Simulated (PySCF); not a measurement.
NMR shielding calculation of C₃H₁₂O₂SeSi₂

The run: NMR shielding calculation of C₃H₁₂O₂SeSi₂, SMILES CO[Si@@H](C)O[Si@H](C)[SeH]. Method and program: GIAO B97-2/6-31G* NMR shielding, non-relativistic, gas phase (PySCF 2.14.0).

The geometry comes from this level: GFN2-xTB. Figures and captions count atoms from 1; the log counts them from 0 in places.

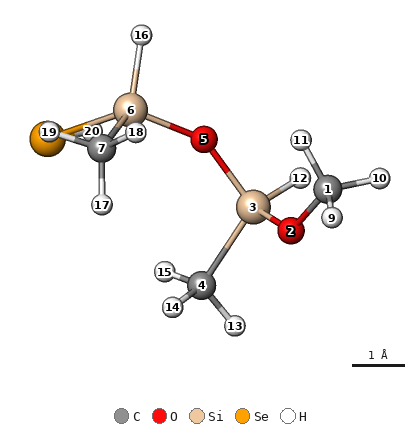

Fig. 1: The structure (ball-and-stick view, seen at an oblique angle; atoms are numbered from 1 in the order of the input). Bond lengths as drawn: C–H 1.08 to 1.09 Å, C–O 1.40 Å, C–Si 1.88 to 1.89 Å, H–Se 1.43 Å, H–Si 1.46 Å, O–Si 1.61 to 1.64 Å and Se–Si 2.30 Å.

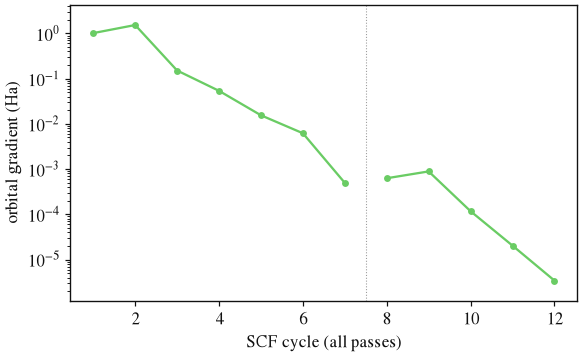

Fig. 2: Convergence of the self-consistent field: orbital gradient against the SCF cycle. The dotted line marks the change from a coarse to the final integration grid. The first 7 cycles use a coarse grid, the final grid takes over at cycle 8, and the field converges after 12 cycles in all.

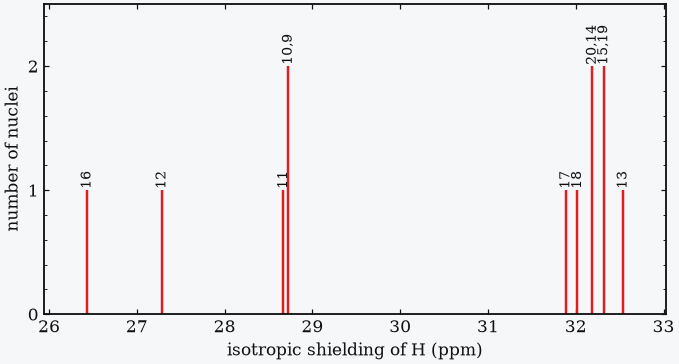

Fig. 3: Isotropic shieldings of the hydrogen nuclei in this fixed geometry, labelled by atom number; shielding grows to the right, so chemical shift grows to the left. The least shielded is H16 (26.4 ppm), the most shielded H13 (32.5 ppm).

These pictures come from the run below.

## Input file
```
{"job": {"xc": "B97-2", "basis": "6-31G*", "kind": "nmr", "pop": false}, "charge": 0, "multiplicity": 1}
C     -1.648334     1.885538     1.376559
O     -1.798905     0.905899     0.389762
Si    -1.249919    -0.617663     0.407523
C     -1.548717    -1.239752    -1.345969
O      0.339824    -0.625326     0.808085
Si     1.870234    -0.458276     0.324498
C      2.168331     1.081262    -0.734805
Se     2.406856    -2.275659    -0.973553
H     -1.855881     2.855478     0.922942
H     -2.351937     1.711040     2.193450
H     -0.633078     1.879814     1.779690
H     -1.790148    -1.435847     1.490574
H     -2.600117    -1.437575    -1.521222
H     -1.220221    -0.521858    -2.092293
H     -1.006889    -2.164875    -1.515577
H      2.610350    -0.512838     1.580834
H      1.477810     1.114841    -1.574293
H      2.029718     1.987837    -0.153557
H      3.178777     1.089773    -1.133231
H      1.617098    -3.211133    -0.232451
```

The first line tells a small driver script what to run in PySCF; the rest is the geometry in Å.

Launched with:
```bash
OMP_NUM_THREADS=1 python <driver script> task.json out
```

## Output
```
coarse grid: 75720 points
cycle   1  E = -3252.7016585329  dE = -6.986e-02  |g| = 1.018e+00  |ddm| = 4.032e+00
cycle   2  E = -3252.4402942131  dE =  2.614e-01  |g| = 1.536e+00  |ddm| = 2.216e+00
cycle   3  E = -3252.9065893657  dE = -4.663e-01  |g| = 1.515e-01  |ddm| = 1.475e+00
cycle   4  E = -3252.9117114936  dE = -5.122e-03  |g| = 5.377e-02  |ddm| = 2.061e-01
cycle   5  E = -3252.9123527461  dE = -6.413e-04  |g| = 1.549e-02  |ddm| = 5.634e-02
cycle   6  E = -3252.9123935979  dE = -4.085e-05  |g| = 6.205e-03  |ddm| = 1.716e-02
cycle   7  E = -3252.9124003636  dE = -6.766e-06  |g| = 4.963e-04  |ddm| = 4.778e-03
final grid: 157432 points
cycle   8  E = -3252.9123555671  dE = -8.241e-08  |g| = 6.273e-04  |ddm| = 2.726e-03
cycle   9  E = -3252.9123554946  dE =  7.244e-08  |g| = 8.885e-04  |ddm| = 1.711e-03
cycle  10  E = -3252.9123556653  dE = -1.707e-07  |g| = 1.170e-04  |ddm| = 9.019e-04
cycle  11  E = -3252.9123556684  dE = -3.047e-09  |g| = 2.031e-05  |ddm| = 1.316e-04
cycle  12  E = -3252.9123556684  dE = -6.821e-11  |g| = 3.426e-06  |ddm| = 1.791e-05
converged SCF energy = -3252.9123556684

GIAO shielding tensors (ppm)
atom      isotropic    diamagn.    paramagn.     s11        s22        s33       span
  0 C      145.784     244.379     -98.595    119.866    126.902    190.586     70.720
  1 O      303.425     393.721     -90.297    246.443    319.093    344.739     98.296
  2 Si     428.931     883.190    -454.259    401.445    426.296    459.051     57.605
  3 C      193.372     254.242     -60.870    187.192    192.462    200.461     13.269
  4 O      249.789     400.154    -150.366    218.128    242.932    288.306     70.178
  5 Si     403.317     880.861    -477.544    374.525    406.949    428.475     53.949
  6 C      191.062     254.132     -63.070    181.738    189.591    201.855     20.117
  7 Se    2181.893    3003.149    -821.256   1930.901   2112.862   2501.916    571.015
  8 H       28.726      29.464      -0.737     24.833     26.340     35.006     10.173
  9 H       28.722      28.491       0.231     24.377     26.334     35.454     11.077
 10 H       28.669      31.014      -2.344     23.497     28.547     33.964     10.467
 11 H       27.284      31.176      -3.891     23.560     24.761     33.532      9.972
 12 H       32.538      30.185       2.354     27.968     29.512     40.135     12.167
 13 H       32.205      33.341      -1.135     28.920     30.654     37.043      8.123
 14 H       32.315      32.306       0.008     26.662     32.171     38.111     11.449
 15 H       26.431      29.357      -2.926     22.433     24.667     32.194      9.761
 16 H       31.886      33.400      -1.515     28.240     31.033     36.384      8.143
 17 H       32.019      31.933       0.086     27.701     29.625     38.730     11.029
 18 H       32.321      29.442       2.880     27.223     30.548     39.193     11.969
 19 H       32.168      31.782       0.386     22.900     27.531     46.073     23.173
```

## Results in brief

```csv
quantity,value
outcome,converged
total energy,−3252.912356 hartree
HOMO,−6.46 eV
LUMO,0.69 eV
dipole moment,2.04 D
"isotropic shielding, C",145.8 to 193.4 ppm
"isotropic shielding, O",249.8 to 303.4 ppm
"isotropic shielding, Si",403.3 to 428.9 ppm
"isotropic shielding, Se",2181.9 ppm
"isotropic shielding, H",26.4 to 32.5 ppm
hardware,"1 CPU thread, shared host"
wall time,55 s
peak memory,0.86 GiB
```

Spin–orbit coupling is left out, which matters for the heavy atoms.

Hardware used: one thread of Arm Neoverse N1. The machine was shared with other jobs.
